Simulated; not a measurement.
# HfI: one candidate structure

Aim: relax HfI from this start, AuCd (B19) type (Pmma, No. 51), and see where it ends.

Method: DFT PBE, scalar-relativistic, plane waves, PAW.

**1. Starting point**

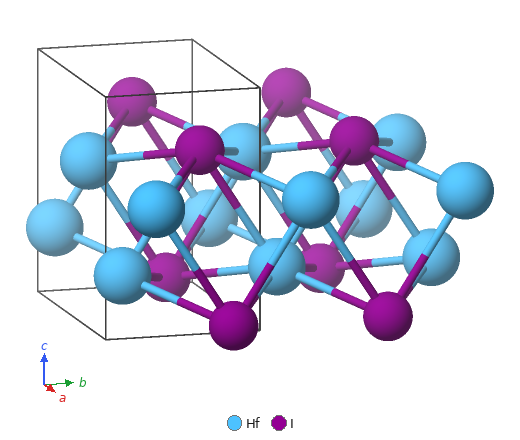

The starting structure, seen slightly off an axis (hafnium blue, iodine purple). 2×2×1 cells are drawn. Atoms on the faces are drawn again on the opposite ones.

Structure file:

```cif
data_structure
_symmetry_space_group_name_H-M 'Pmma'
_symmetry_Int_Tables_number 51
_cell_length_a 5.6913
_cell_length_b 3.7663
_cell_length_c 5.8109
_cell_angle_alpha 90.000
_cell_angle_beta 90.000
_cell_angle_gamma 90.000
_cell_volume 124.56
loop_
_atom_site_label
_atom_site_type_symbol
_atom_site_symmetry_multiplicity
_atom_site_Wyckoff_symbol
_atom_site_fract_x
_atom_site_fract_y
_atom_site_fract_z
_atom_site_occupancy
Hf1 Hf 2 e 0.75000 0.00000 0.68700 1
I1 I 2 f 0.75000 0.50000 0.18800 1
```

**2. Probe: one point at the start**

input.yaml

```yaml
crystal:
  lattice:
    - [5.6913094124, 0.0, 0.0]
    - [0.0, 3.7663076994, 0.0]
    - [0.0, 0.0, 5.8108747362]
  atoms:
    - { symbol: Hf, position: [0.75, 0.0, 0.687] }
    - { symbol: Hf, position: [0.25, 0.0, 0.313] }
    - { symbol: I, position: [0.75, 0.5, 0.188] }
    - { symbol: I, position: [0.25, 0.5, 0.812] }
basis:
  ecutwfc: 420
kpoints:
  mp_grid: { grid: [4, 6, 4] }
hamiltonian:
  xc: pbe
scf:
  occupations: { method: gaussian, width: 0.1 }
  lower_state_search: "off"
output:
  forces: true
  stress: true
  eigenvalues: true
```

The run is started by

```console
> dft run input.yaml --threads 1 --pin off --max-ram 2560MiB --backend cpu --events-out ev --progress --plain --runs-dir out
```

Output (excerpt; [...] marks lines left out):

```text
[...]
SCF converged after 8 iterations
Free energy (F): -46465.819387 eV
[...]
E sigma→0 (E₀):  -46465.804666 eV
Entropy (-TS):   -0.029442 eV (-7.360 meV/atom)
Fermi energy:    12.798022 eV
[...]
--- Forces (eV/Å), atoms counted from 1 ---
  atom   1  Hf    -0.00000000    -0.00000000    -0.46604195
  atom   2  Hf     0.00000000     0.00000000     0.46604195
  atom   3  I      0.00000000    -0.00000000     0.48386674
  atom   4  I     -0.00000000     0.00000000    -0.48386674
[...]
--- Stress (GPa, compression-positive) ---
       -9.665136       0.000000      -0.000000
        0.000000      -8.881095       0.000000
       -0.000000       0.000000      -8.272106
  P = ⅓ Tr σ = -8.9394 GPa (-89.394 kbar)
--- Band table (eV; the first three rows and the last of 36) ---
[...]
```

Wall time 11 s (1 thread of Intel Xeon Platinum 8488C (Sapphire Rapids), shared host); peak memory 0.51 GiB.

From the probe: pressure -8.9 GPa, largest force 0.48 eV/Å, gap on this mesh none (metal). With stress or forces this large, a rough relaxation on a coarse mesh goes ahead of the careful one.

**3. A loose first relaxation**

Changes to input.yaml since step 2:

```diff
@@ -13,3 +13,3 @@
 kpoints:
-  mp_grid: { grid: [4, 6, 4] }
+  mp_grid: { grid: [4, 4, 4] }
 hamiltonian:
@@ -23 +23,6 @@
   eigenvalues: true
+relax:
+  adjacent_minimum: "off"
+  f_tol: 0.04
+  max_steps: 70
+  cell: { stress_tol: 0.4 }
```

The run is started by

```console
> dft run input.yaml --threads 1 --pin off --max-ram 2560MiB --backend cpu --events-out ev --progress --plain --runs-dir out
```

Output:

```text
Warning: RAYON_NUM_THREADS=1 ignored (pool sized by the plan → 1); use --threads N
Engine: dft, x86_64-unknown-linux-gnu
Pseudopotentials: kind: paw
Pseudopotential: Hf, paw, valence charge 26, recommended cutoff 420 eV (normal), Hf.paw
Pseudopotential: I, paw, valence charge 17, recommended cutoff 420 eV (normal), I.paw
Functional definition: PBE
  parameter kappa = 0.804
  parameter beta = 0.06672455060314922
  exchange = pbe_x(kappa = kappa, mu = beta*pi^2/3)
  correlation = pbe_c(beta = beta)
Crystal: 4 atoms, lattice volume = 124.557 Å³
Basis set: ecut = 420 eV, 2441 PW (Γ), exchange–correlation on 80×54×80 points (8 copies of the dense FFT grid, shifted against one another)
Bands: 52, of which v1, the nominal top of the filled ones, is band 43 counted from 1 (42 counted from 0)
Symmetry: 8 space group operations
Space group: Pmma (ITA 51), of the structure as read, at distance tolerance 5.0e-5 Å
k-points: 27 of 64
Non-local potential: Hf, projectors of the file, l = 0: 3, l = 1: 2, l = 2: 2, l = 3: 3
Non-local potential: I, projectors of the file, l = 0: 2, l = 1: 2, l = 2: 2, l = 3: 2
PAW form: soft (Blöchl's): semilocal exchange-correlation on the pseudo side does not see the compensation charge
PAW one-centre angular grid: Hf, 590 points (default); XC on 64 Gauss nodes
PAW one-centre angular grid: I, 590 points (default); XC on 64 Gauss nodes
Initial density: superposition of atomic densities (neutral atoms: chi_scale 0, normalization atom), corrected by the library's trained network
Initial wavefunctions: pseudopotential atomic-orbital guess
Functional: x = pbe(κ = 0.804, μ = 0.2195149727645171), c = pbe(β = 0.06672455060314922)
SCF iter   1: F=—  HF=-46465.758926 eV  |F-HF|=—  |Δ(HF+E_count)|=         —  Δρ=4.22e-3  dr2=2.03e-2  ethr=1.77e-3  ⟨swp⟩=5.9  Hψ=4864  notcnv=0
preconditioner: auto → Kerker (q_TF=auto, 2.565 Å⁻¹)  [metal: Δε(μ)=0.024 eV  Ē_g=11.417 eV  σ=0.100 eV  W_gap=0.14  n_scr=38 (ndim 8)  ℏωp=23.5 eV  f_vac=0.000  D(μ)=6.65/eV (n_scr^D=66)]
SCF iter   2: F=—  HF=-46465.755941 eV  |F-HF|=—  |Δ(HF+E_count)|=   2.99e-3  Δρ=2.60e-3  dr2=7.95e-3  ethr=2.37e-5  ⟨swp⟩=2.0  Hψ=2454  notcnv=0
SCF iter   3: F=—  HF=-46465.756216 eV  |F-HF|=—  |Δ(HF+E_count)|=   2.75e-4  Δρ=4.93e-4  dr2=4.07e-4  ethr=9.24e-6  ⟨swp⟩=2.9  Hψ=2471  notcnv=0
SCF iter   4: F=—  HF=-46465.756127 eV  |F-HF|=—  |Δ(HF+E_count)|=   8.85e-5  Δρ=2.64e-4  dr2=8.86e-5  ethr=4.73e-7  ⟨swp⟩=2.0  Hψ=2507  notcnv=0
SCF iter   5: F=—  HF=-46465.756124 eV  |F-HF|=—  |Δ(HF+E_count)|=   3.29e-6  Δρ=1.06e-4  dr2=1.59e-5  ethr=1.03e-7  ⟨swp⟩=2.0  Hψ=1958  notcnv=0
SCF iter   6: F=—  HF=-46465.756127 eV  |F-HF|=—  |Δ(HF+E_count)|=   3.36e-6  Δρ=3.09e-5  dr2=1.65e-6  ethr=1.85e-8  ⟨swp⟩=2.0  Hψ=2011  notcnv=0
SCF iter   7: F=—  HF=-46465.756128 eV  |F-HF|=—  |Δ(HF+E_count)|=   1.42e-7  Δρ=9.10e-6  dr2=1.63e-7  ethr=1.92e-9  ⟨swp⟩=2.0  Hψ=2193  notcnv=0
SCF iter   8: F=-46465.756128 eV  HF=-46465.756128 eV  |F-HF|=6.80e-9  |Δ(HF+E_count)|=   1.25e-8  Δρ=3.31e-6  dr2=2.13e-8  ethr=1.16e-10  ⟨swp⟩=9.0  Hψ=5914  notcnv=0
SCF 1 converged in 8 iterations: F = -46465.756128 eV  dr2 = 2.13e-8
relax step   1: F+E_penalty+E_count = -46465.75612757 eV  Δ(F+E_penalty+E_count) = +0.000e0 eV  max|allowed force component| = 5.033e-1 eV/Å  Δτ_max = 0.0000 Å  P = -8.797 GPa  Ω = 124.557 Å³  (8 SCF iters, dr2 threshold 1.00e-7 eV, accepted)
Crystal: 4 atoms, lattice volume = 108.491 Å³
Basis set: ecut = 420 eV, 2113 PW (Γ), exchange–correlation on 80×54×80 points (8 copies of the dense FFT grid, shifted against one another)
Initial density: handed on by an earlier stage of this run
Initial wavefunctions: those handed on with the density
iter 1 solved again at ethr=1.98e-3 eV; its pass at ethr=3.10e-3 eV (dr2=1.70e0 eV) is discarded
SCF iter   1: F=—  HF=-46467.100246 eV  |F-HF|=—  |Δ(HF+E_count)|=         —  Δρ=2.29e-2  dr2=1.69e0  ethr=1.98e-3  ⟨swp⟩=1.0  Hψ=6415  notcnv=0
preconditioner: auto → Kerker (q_TF=auto, 2.625 Å⁻¹)  [metal: Δε(μ)=0.027 eV  Ē_g=11.811 eV  σ=0.100 eV  W_gap=0.15  n_scr=38 (ndim 8)  ℏωp=25.2 eV  f_vac=0.000  D(μ)=4.79/eV (n_scr^D=38)]
SCF iter   2: F=—  HF=-46466.849857 eV  |F-HF|=—  |Δ(HF+E_count)|=   2.50e-1  Δρ=1.45e-2  dr2=7.47e-1  ethr=1.96e-3  ⟨swp⟩=2.1  Hψ=1635  notcnv=0
SCF iter   3: F=—  HF=-46466.681909 eV  |F-HF|=—  |Δ(HF+E_count)|=   1.68e-1  Δρ=3.58e-3  dr2=2.92e-2  ethr=8.69e-4  ⟨swp⟩=3.0  Hψ=2546  notcnv=0  defer=64
SCF iter   4: F=—  HF=-46466.656227 eV  |F-HF|=—  |Δ(HF+E_count)|=   2.57e-2  Δρ=2.16e-3  dr2=4.51e-3  ethr=3.40e-5  ⟨swp⟩=2.0  Hψ=2508  notcnv=0  defer=64
SCF iter   5: F=—  HF=-46466.656857 eV  |F-HF|=—  |Δ(HF+E_count)|=   6.29e-4  Δρ=6.11e-4  dr2=4.33e-4  ethr=5.25e-6  ⟨swp⟩=2.0  Hψ=2492  notcnv=0  defer=64
SCF iter   6: F=—  HF=-46466.656767 eV  |F-HF|=—  |Δ(HF+E_count)|=   8.94e-5  Δρ=1.58e-4  dr2=3.07e-5  ethr=5.04e-7  ⟨swp⟩=2.0  Hψ=2019  notcnv=0  defer=64
SCF iter   7: F=—  HF=-46466.656765 eV  |F-HF|=—  |Δ(HF+E_count)|=   2.69e-6  Δρ=6.10e-5  dr2=4.32e-6  ethr=3.57e-8  ⟨swp⟩=2.0  Hψ=2546  notcnv=0  defer=64
SCF iter   8: F=-46466.656764 eV  HF=-46466.656764 eV  |F-HF|=5.17e-8  |Δ(HF+E_count)|=   9.97e-7  Δρ=1.45e-5  dr2=1.76e-7  ethr=4.65e-10  ⟨swp⟩=11.0  Hψ=7407  notcnv=0
SCF 2 converged in 8 iterations: F = -46466.656764 eV  dr2 = 1.76e-7
relax step   2: F+E_penalty+E_count = -46466.65676362 eV  Δ(F+E_penalty+E_count) = -9.006e-1 eV  max|allowed force component| = 7.952e-1 eV/Å  Δτ_max = 0.0794 Å  P = -5.990 GPa  Ω = 108.491 Å³  energy of the carried Pulay correction = +2.416e-3 eV  (8 SCF iters, dr2 threshold 4.00e-7 eV, accepted)
Crystal: 4 atoms, lattice volume = 97.059 Å³
Basis set: ecut = 420 eV, 1915 PW (Γ), exchange–correlation on 80×54×80 points (8 copies of the dense FFT grid, shifted against one another)
iter 1 solved again at ethr=1.31e-3 eV; its pass at ethr=3.10e-3 eV (dr2=1.12e0 eV) is discarded
SCF iter   1: F=—  HF=-46467.537793 eV  |F-HF|=—  |Δ(HF+E_count)|=         —  Δρ=2.41e-2  dr2=1.11e0  ethr=1.31e-3  ⟨swp⟩=1.0  Hψ=6431  notcnv=0
preconditioner: auto → Kerker (q_TF=auto, 2.674 Å⁻¹)  [metal: Δε(μ)=0.044 eV  Ē_g=12.080 eV  σ=0.100 eV  W_gap=0.24  n_scr=34 (ndim 8)  ℏωp=26.7 eV  f_vac=0.000  D(μ)=5.34/eV (n_scr^D=46)]
SCF iter   2: F=—  HF=-46467.311975 eV  |F-HF|=—  |Δ(HF+E_count)|=   2.26e-1  Δρ=1.41e-2  dr2=4.48e-1  ethr=1.29e-3  ⟨swp⟩=2.3  Hψ=1643  notcnv=0
SCF iter   3: F=—  HF=-46467.178820 eV  |F-HF|=—  |Δ(HF+E_count)|=   1.33e-1  Δρ=3.05e-3  dr2=2.15e-2  ethr=5.20e-4  ⟨swp⟩=3.5  Hψ=2754  notcnv=0  defer=8
SCF iter   4: F=—  HF=-46467.173957 eV  |F-HF|=—  |Δ(HF+E_count)|=   4.86e-3  Δρ=2.05e-3  dr2=3.44e-3  ethr=2.50e-5  ⟨swp⟩=2.0  Hψ=2762  notcnv=0  defer=9
SCF iter   5: F=—  HF=-46467.171160 eV  |F-HF|=—  |Δ(HF+E_count)|=   2.80e-3  Δρ=7.44e-4  dr2=6.43e-4  ethr=4.00e-6  ⟨swp⟩=2.0  Hψ=2401  notcnv=0  defer=9
SCF iter   6: F=—  HF=-46467.171045 eV  |F-HF|=—  |Δ(HF+E_count)|=   1.14e-4  Δρ=2.93e-4  dr2=8.87e-5  ethr=7.48e-7  ⟨swp⟩=2.0  Hψ=2436  notcnv=0  defer=9
SCF iter   7: F=—  HF=-46467.171039 eV  |F-HF|=—  |Δ(HF+E_count)|=   6.26e-6  Δρ=7.89e-5  dr2=7.81e-6  ethr=1.03e-7  ⟨swp⟩=2.0  Hψ=2499  notcnv=0  defer=9
SCF iter   8: F=—  HF=-46467.171038 eV  |F-HF|=—  |Δ(HF+E_count)|=   1.11e-6  Δρ=1.83e-5  dr2=6.31e-7  ethr=9.09e-9  ⟨swp⟩=2.0  Hψ=2041  notcnv=0  defer=9
SCF iter   9: F=-46467.171038 eV  HF=-46467.171038 eV  |F-HF|=3.69e-8  |Δ(HF+E_count)|=   1.34e-7  Δρ=5.12e-6  dr2=4.14e-8  ethr=4.65e-10  ⟨swp⟩=10.6  Hψ=7277  notcnv=0
SCF 3 converged in 9 iterations: F = -46467.171038 eV  dr2 = 4.14e-8
relax step   3: F+E_penalty+E_count = -46467.17103790 eV  Δ(F+E_penalty+E_count) = -5.143e-1 eV  max|allowed force component| = 3.484e-1 eV/Å  Δτ_max = 0.1831 Å  P = -1.253 GPa  Ω = 97.059 Å³  energy of the carried Pulay correction = +4.349e-3 eV  (9 SCF iters, dr2 threshold 4.00e-7 eV, accepted)
[... 14 lines left out ...]
relax step   4: F+E_penalty+E_count = -46467.24060939 eV  Δ(F+E_penalty+E_count) = -6.957e-2 eV  max|allowed force component| = 2.274e-1 eV/Å  Δτ_max = 0.1330 Å  P = +2.516 GPa  Ω = 90.808 Å³  energy of the carried Pulay correction = +5.493e-3 eV  (9 SCF iters, dr2 threshold 4.00e-7 eV, accepted)
[... 13 lines left out ...]
relax step   5: F+E_penalty+E_count = -46467.33050967 eV  Δ(F+E_penalty+E_count) = -8.990e-2 eV  max|allowed force component| = 6.451e-2 eV/Å  Δτ_max = 0.2000 Å  P = -0.613 GPa  Ω = 91.749 Å³  energy of the carried Pulay correction = +5.317e-3 eV  (8 SCF iters, dr2 threshold 4.00e-7 eV, accepted)
[... 12 lines left out ...]
relax step   6: F+E_penalty+E_count = -46467.33690987 eV  Δ(F+E_penalty+E_count) = -6.400e-3 eV  max|allowed force component| = 1.459e-2 eV/Å  Δτ_max = 0.0354 Å  P = +0.165 GPa  Ω = 91.057 Å³  energy of the carried Pulay correction = +5.447e-3 eV  (7 SCF iters, dr2 threshold 4.00e-7 eV, accepted)
[... 14 lines left out ...]
relax step   7: F+E_penalty+E_count = -46467.33766460 eV  Δ(F+E_penalty+E_count) = -7.547e-4 eV  max|allowed force component| = 1.443e-2 eV/Å  Δτ_max = 0.0302 Å  P = +0.244 GPa  Ω = 91.119 Å³  energy of the carried Pulay correction = +5.435e-3 eV  (9 SCF iters, accepted)
Basis set: ecut = 420 eV, 1773 PW (Γ), exchange–correlation on 72×50×72 points (8 copies of the dense FFT grid, shifted against one another)
Initial wavefunctions: pseudopotential atomic-orbital guess (no wavefunctions were taken with the density)
iter 1 solved again at ethr=3.50e-8 eV; its pass at ethr=3.10e-3 eV (dr2=3.01e-5 eV) is discarded
SCF iter   1: F=—  HF=-46467.334355 eV  |F-HF|=—  |Δ(HF+E_count)|=         —  Δρ=1.90e-4  dr2=3.99e-6  ethr=3.50e-8  ⟨swp⟩=4.0  Hψ=9226  notcnv=0
preconditioner: auto → Kerker (q_TF=auto, 2.702 Å⁻¹)  [metal: Δε(μ)=0.019 eV  Ē_g=12.266 eV  σ=0.100 eV  W_gap=0.10  n_scr=30 (ndim 8)  ℏωp=27.5 eV  f_vac=0.000  D(μ)=6.57/eV (n_scr^D=68)]
SCF iter   2: F=—  HF=-46467.334385 eV  |F-HF|=—  |Δ(HF+E_count)|=   3.03e-5  Δρ=1.32e-4  dr2=6.12e-6  ethr=4.64e-9  ⟨swp⟩=3.0  Hψ=3031  notcnv=0
SCF iter   3: F=—  HF=-46467.334385 eV  |F-HF|=—  |Δ(HF+E_count)|=   2.97e-8  Δρ=7.06e-5  dr2=1.38e-6  ethr=4.64e-9  ⟨swp⟩=2.0  Hψ=2284  notcnv=0
SCF iter   4: F=—  HF=-46467.334386 eV  |F-HF|=—  |Δ(HF+E_count)|=   4.58e-7  Δρ=2.21e-5  dr2=1.48e-7  ethr=1.60e-9  ⟨swp⟩=2.0  Hψ=2033  notcnv=0
SCF iter   5: F=—  HF=-46467.334386 eV  |F-HF|=—  |Δ(HF+E_count)|=   4.27e-8  Δρ=4.23e-6  dr2=4.57e-9  ethr=1.72e-10  ⟨swp⟩=2.0  Hψ=2580  notcnv=0
SCF iter   6: F=-46467.334386 eV  HF=-46467.334386 eV  |F-HF|=1.16e-10  |Δ(HF+E_count)|=   3.61e-9  Δρ=9.88e-7  dr2=2.77e-10  ethr=2.98e-12  ⟨swp⟩=6.1  Hψ=5713  notcnv=0
SCF 8 converged in 6 iterations: F = -46467.334386 eV  dr2 = 2.77e-10
relax step   8: F+E_penalty+E_count = -46467.33438593 eV  Δ(F+E_penalty+E_count) = +3.279e-3 eV  max|allowed force component| = 1.475e-2 eV/Å  Δτ_max = 0.0000 Å  P = +0.224 GPa  Ω = 91.119 Å³  stress off target by 2.63e-1 GPa  SCF on the basis re-selected at this cell (its energy is not comparable with the rows above)  (6 SCF iters)
basis re-selected at this cell: Δ(F+E_penalty+E_count) = +3.279e-3 eV, ΔP = -0.020 GPa vs the last step (what re-selecting the basis moved, of the pressure what is left beyond the Pulay correction that the steps carried, after the strain that the cell walked since its last selection, with what the two solves' SCF thresholds leave and, on support functions, any second-order correction that the steps lacked; it is no measure of the basis error at this ecutwfc). The dense FFT grid was sized anew with the basis: this SCF ran on 36×25×36 points, the steps before it on 40×27×40, so part of this shift can come from that change (see relax.cell in the input reference). This SCF's stress stands 2.63e-1 GPa from its target on what of the cell is left free (relax.cell.stress_tol is 4.00e-1 GPa) and its largest allowed force component is 1.48e-2 eV/Å (relax.f_tol is 4.00e-2 eV/Å): within both
SCF converged after 6 iterations
Free energy (F): -46467.334386 eV
Harris-Foulkes:  -46467.334386 eV  (|F-HF|=1.16e-10)
Internal energy: -46467.301537 eV  (E = F + TS)
E sigma→0 (E₀):  -46467.317962 eV
Entropy (-TS):   -0.032849 eV (-8.212 meV/atom)
Fermi energy:    18.939055 eV
--- Per-component energies (eV) ---
  E_band       = -468.474801
  E_kinetic    = 1230.297315
  E_local      = -13342.081499  (includes V_loc(G=0)·N_el)
  E_nonlocal   = -2671.259235
  E_hartree    = 6543.780910
  E_xc         = -857.118413
  E_vxc        = -791.743081  (∫ρ·V_xc dr)
  E_paw        = -23485.645374  (= ΣΔE_a)
  E_vpaw       = 2018.748271  (= ΣTr[D̂ρ^β])
  E_aug_tail   = -0.000039  (compensation charges beyond the density's cutoff)
  E_ewald      = -13885.275204
  E_smearing   = -0.032849  (= −TS)
  E_closure    = 0.000000  (closes the sum)
  Σ components = -46467.334386   (vs F -46467.334386, Δ=0.00e0)
--- Forces (eV/Å), atoms counted from 1 ---
  atom   1  Hf    -0.00000000    -0.00000000     0.01475017
  atom   2  Hf     0.00000000     0.00000000    -0.01475017
  atom   3  I     -0.00000000    -0.00000000     0.01176580
  atom   4  I      0.00000000     0.00000000    -0.01176580
  max |Σ_I F_I| component: 1.73e-18 eV/Å
--- Stress (GPa, compression-positive) ---
        0.190891       0.000000       0.000000
        0.000000       0.263010       0.000000
        0.000000       0.000000       0.217660
  P = ⅓ Tr σ = 0.2239 GPa (2.239 kbar)
--- Band table (eV; the first three rows and the last of 27) ---
  k-point 0: bands = ["-44.0411", "-44.0313", "-28.9545", "-28.9518", "-28.9487", "-28.9476", "-28.9451", "-28.9450", "-28.9440", "-28.9434", "-28.9424", "-28.9422", "-12.7876", "-12.7861", "-12.6931", "-12.6621", "-12.6499", "-12.6442", "2.0026", "3.5936", "5.9314", "5.9450", "5.9660", "5.9681", "5.9683", "5.9694", "5.9709", "5.9832", "5.9932", "5.9938", "5.9944", "5.9984", "6.0004", "6.0091", "11.5875", "11.6477", "14.6642", "14.8827", "14.9337", "15.5607", "15.8313", "16.3144", "16.4112", "18.1293", "18.7344", "18.7626", "19.1562", "20.6475", "20.7109", "20.8419", "22.5894", "22.6582"]
  k-point 1: bands = ["-44.0400", "-44.0323", "-28.9528", "-28.9512", "-28.9484", "-28.9480", "-28.9455", "-28.9449", "-28.9441", "-28.9438", "-28.9437", "-28.9425", "-12.7713", "-12.7710", "-12.6888", "-12.6713", "-12.6653", "-12.6606", "2.2613", "3.4123", "5.9340", "5.9440", "5.9670", "5.9693", "5.9695", "5.9702", "5.9708", "5.9812", "5.9943", "5.9960", "5.9969", "5.9977", "6.0013", "6.0077", "11.3404", "11.8933", "13.3669", "13.8207", "14.5810", "15.2498", "16.5752", "16.7981", "17.7632", "18.9402", "19.3655", "19.4405", "19.9689", "20.3032", "21.2618", "21.3267", "21.6153", "21.8007"]
  k-point 2: bands = ["-44.0386", "-44.0337", "-28.9501", "-28.9494", "-28.9494", "-28.9476", "-28.9472", "-28.9465", "-28.9444", "-28.9441", "-28.9433", "-28.9431", "-12.7475", "-12.7427", "-12.7057", "-12.6846", "-12.6826", "-12.6704", "2.8396", "2.9039", "5.9379", "5.9416", "5.9685", "5.9690", "5.9698", "5.9708", "5.9733", "5.9780", "5.9949", "5.9970", "5.9976", "6.0008", "6.0028", "6.0047", "11.7318", "11.8128", "12.5080", "12.7700", "14.5962", "14.7458", "17.5094", "17.5112", "19.1696", "19.2707", "19.2941", "19.3468", "19.7672", "20.2660", "21.4645", "21.9818", "22.6220", "22.6287"]
  k-point 26: bands = ["-44.0329", "-44.0329", "-28.9501", "-28.9501", "-28.9468", "-28.9468", "-28.9462", "-28.9462", "-28.9440", "-28.9440", "-28.9418", "-28.9418", "-12.7993", "-12.7993", "-12.7909", "-12.7909", "-12.6204", "-12.6204", "3.4944", "3.4944", "5.9330", "5.9330", "5.9673", "5.9673", "5.9686", "5.9686", "5.9831", "5.9831", "5.9903", "5.9903", "5.9914", "5.9914", "6.0127", "6.0127", "11.5332", "11.5332", "11.6908", "11.6908", "15.5324", "15.5324", "16.0093", "16.0093", "18.9453", "18.9453", "19.0071", "19.0071", "19.3667", "19.3667", "22.2083", "22.2083", "22.5547", "22.5547"]
--- Relaxed structure (7 steps of the walk, 7 accepted, 1 SCFs on fresh bases) ---
  F+E_penalty+E_count = -46467.33438593 eV   max|allowed force component| = 1.475e-2 eV/Å   (the final SCF, on the basis selected at the relaxed cell)
  cell:  # Å, volume = 91.1186 Å³
    - [4.99322869927333, 5.81620163375464e-33, -3.9506511729172815e-33]
    - [1.815502340254956e-33, 3.6162109527093027, -1.3072007557508137e-33]
    - [-4.0336480463048965e-33, -2.0168240231524483e-33, 5.0462865125043725]
  atoms:
    - { symbol: Hf, position: [0.75, 4.3864891354545095e-34, 0.7310911795325927] }
    - { symbol: Hf, position: [0.25, -6.479859178239718e-34, 0.2689088204674074] }
    - { symbol: I, position: [0.75, 0.5, 0.24404753772967358] }
    - { symbol: I, position: [0.25, 0.5, 0.7559524622703266] }
```

Wall time 89 s (1 thread of Intel Xeon Platinum 8488C (Sapphire Rapids), shared host); peak memory 0.51 GiB.

Relaxation path:

```
step  energy from step 1 (eV/cell)  largest force component (eV/Å)  pressure (GPa)  volume (Å³)
   1                        0.0000                          0.5033           -8.80       124.56
   2                       -0.9006                          0.7952           -5.99       108.49
   3                       -1.4149                          0.3484           -1.25        97.06
   4                       -1.4845                          0.2274            2.52        90.81
   5                       -1.5744                          0.0645           -0.61        91.75
   6                       -1.5808                          0.0146            0.17        91.06
   7                       -1.5815                          0.0144            0.24        91.12
   8                       -1.5783                          0.0147            0.22        91.12
```

Step 1 is the start. Step 8 repeats the geometry before it on a plane-wave basis chosen anew for that cell, so its energy need not be comparable with the rows above.

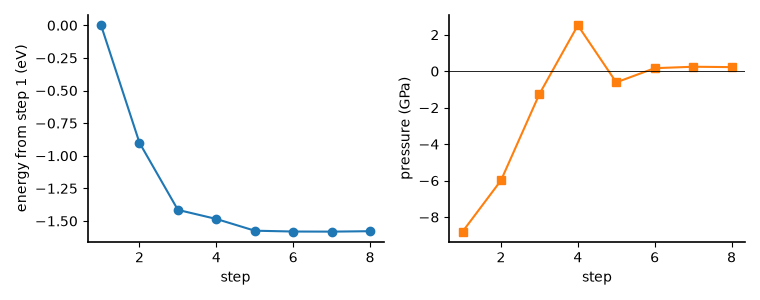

Energy and pressure along the relaxation.

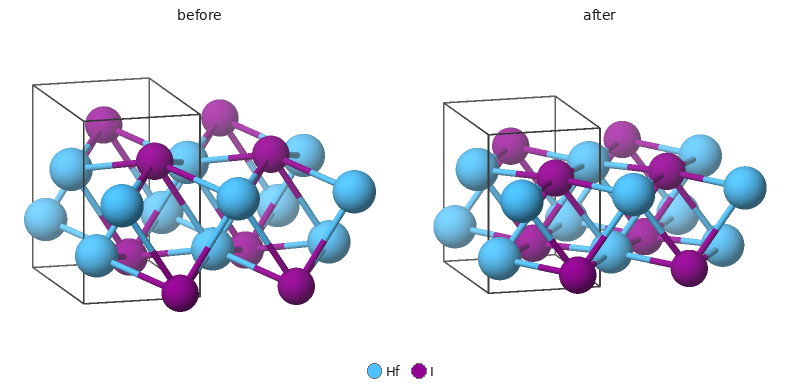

The structure before (left) and after (right) the relaxation, drawn at the same scale.

|  | before | after | change |
| --- | --- | --- | --- |
| a (Å) | 5.691 | 4.993 | -12.3 % |
| b (Å) | 3.766 | 3.616 | -4.0 % |
| c (Å) | 5.811 | 5.046 | -13.2 % |
| volume (Å³/atom) | 31.14 | 22.78 | -26.8 % |
| shortest distance (Å) | 3.457 | 3.051 | -11.8 % |
| space group (0.01 Å) | Pmma | Pmma | same |

The run keeps the 8 symmetry operations of the start, so it could not have lowered the symmetry.

[end of part 1 of 3]
